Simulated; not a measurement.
```sh
dft run in.yaml --threads 4 --pin off --events-out ev --progress --plain --max-ram 9574MiB
```

```yaml
crystal:
  periodic: [false, false, false]
  atoms:
    - {symbol: Si, position_ang: [0.489320, 0.566998, 0.207830]}
    - {symbol: O, position_ang: [0.977636, -0.866824, 0.814232]}
    - {symbol: C, position_ang: [-1.332855, 0.523235, -0.149691]}
    - {symbol: N, position_ang: [-2.467663, 0.495941, -0.346102]}
    - {symbol: H, position_ang: [0.676875, 1.697411, 1.145057]}
    - {symbol: H, position_ang: [1.196525, 0.769500, -1.068559]}
    - {symbol: H, position_ang: [0.591468, -1.189032, 1.630032]}
basis:
  gaussian: {orbitals: def2-TZVPP}
hamiltonian: {xc: {name: wB97M-V}}
```

Work out the structure from the coordinates.

Formula CH3NOSi. This geometry has C1 symmetry. Coordination: 1 Si tetrahedral; 1 O bent; 1 C linear.

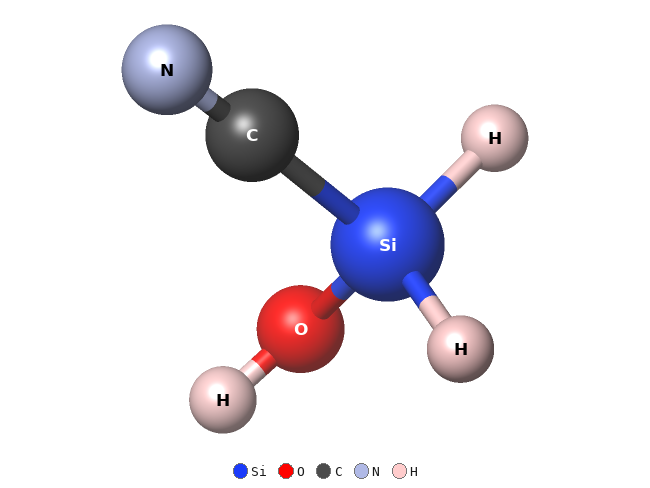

Time and hardware: the wB97M-V/def2-TZVPP run behind this (7 atoms in its input) took 3.8 s of wall time on 4 threads of Arm Neoverse V1. The host was shared, so the time is rough. The program was a development build.
